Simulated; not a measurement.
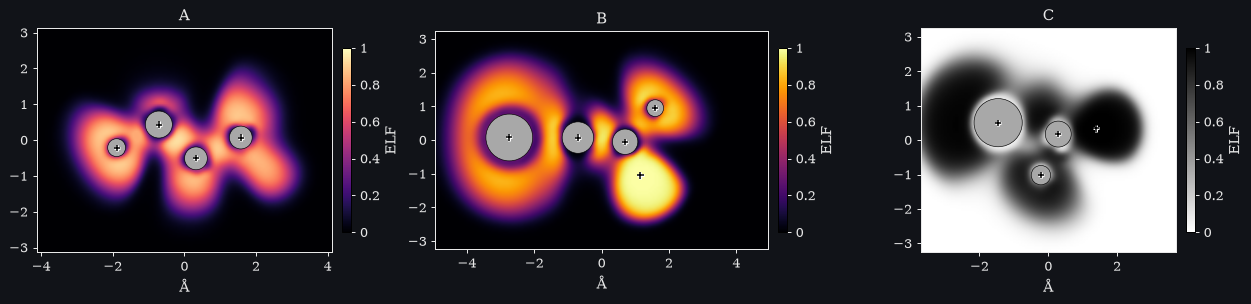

The ELF of 3 systems, each on a plane through atoms (crosses mark nuclei in the plane; grey discs cover the cores).

These are results of isolated molecule in a Gaussian basis; Kohn-Sham density functional theory, functional PBE0, not measurements.

System 1: CHOSi (SMILES C1=[Si]O1) (doublet), the molecular plane. Geometry: PBE0-D3(BJ)/def2-SVP.

```xyz
4

C    -0.1370    0.3840    0.2532
O     0.5503   -0.6375   -0.1477
Si    1.0498    1.1342   -0.8368
H    -0.9755    0.2732    0.9570
```

System 2: CHBFI, the molecular plane. Geometry: PBE0-D3(BJ)/def2-SVP; core potentials replace the inner electrons of I.

```xyz
5

C    -1.1282   -0.9104   -2.0275
B     0.1046   -1.3471   -1.5075
F    -1.3205    0.0700   -2.9196
I     1.7978   -2.0970   -0.6598
H    -2.0574   -1.3946   -1.6963
```

System 3: CH4F2N2 (SMILES NNC(F)F), the plane of atoms F2, C1 and N5. Geometry: PBE0-D3(BJ)/def2-SVP.

```xyz
9

C     0.7127    0.8929   -1.4342
F     1.2868    1.4690   -2.5040
F     1.7298    0.6419   -0.5518
N    -1.0062    1.1801    0.1011
N    -0.2529    1.7633   -0.9108
H    -0.5795    1.2792    1.0223
H    -1.9380    1.5831    0.1162
H     0.1589    2.6748   -0.6987
H     0.2551   -0.0737   -1.6967
```

### Which map belongs to which system?

Panel A is system 3, CH4F2N2: the plane holds C, F and N. C–F (1.34 Å): the ELF peaks at about 0.80 between the atoms: a polar covalent bond. Panel B is system 2, CHBFI: the plane holds C, B, F, I and H. C–F (1.34 Å): the ELF peaks at about 0.85 between the atoms, as expected for a shared but strongly polarised pair. Panel C is system 1, CHOSi: the plane holds C, O, Si and H. C–O (1.29 Å): the ELF peaks at about 0.85 between the atoms, as expected for a short, strongly polar bond.

Time and hardware: 3 timed runs behind this (inputs of 4 to 9 atoms) took 5.7 to 12 s of wall time each, on one thread of Arm Neoverse V1 or Arm Neoverse V2. Launch command: `dft run input.yaml --threads 1 --pin off --max-ram 2610MiB --events-out events.jsonl --progress --plain --runs-dir runs`. The hosts were shared with other jobs. The program was a development build.
